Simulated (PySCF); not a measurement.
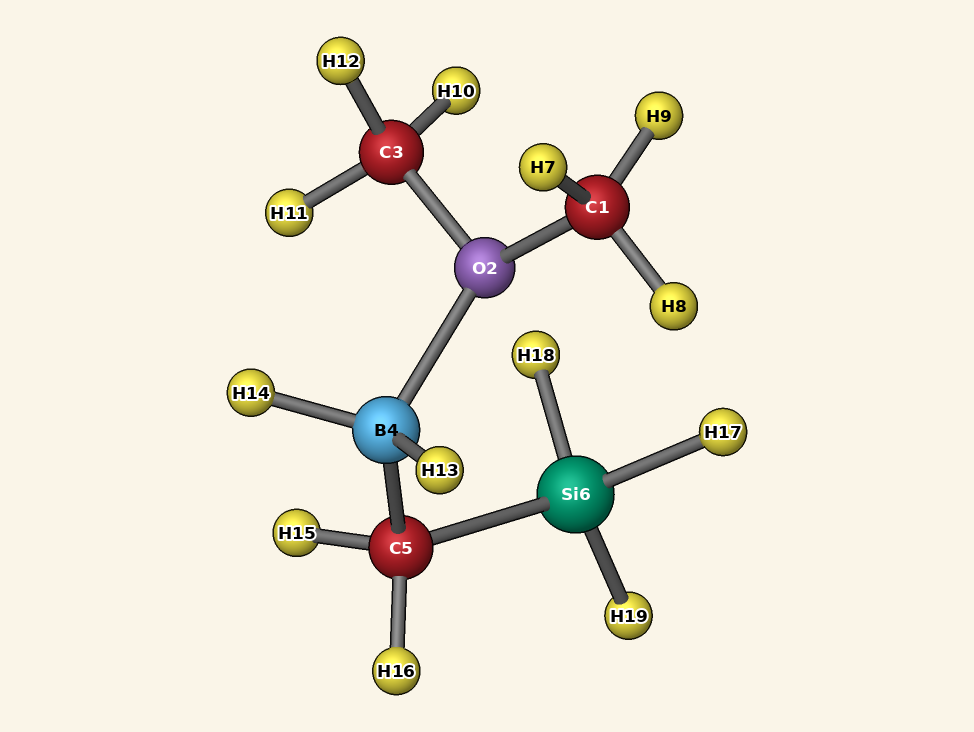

The questions are on isotropic NMR shieldings of the C atoms. Geometry: a frame of a GFN2-xTB molecular-dynamics simulation, not a minimum. Properties computed with GIAO PBE0/pcSseg-1 NMR shielding, non-relativistic, gas phase (PySCF 2.14.0).

List the isotropic NMR shieldings of the C atoms.

```json
{"atom": "C1", "σ (ppm)": "118.4"}
{"atom": "C3", "σ (ppm)": "117.6"}
{"atom": "C5", "σ (ppm)": "189.1"}
```

The PBE0/pcSseg-1 NMR shielding run behind this (19 atoms in its input) took 77 s of wall time on one thread (processor not recorded).
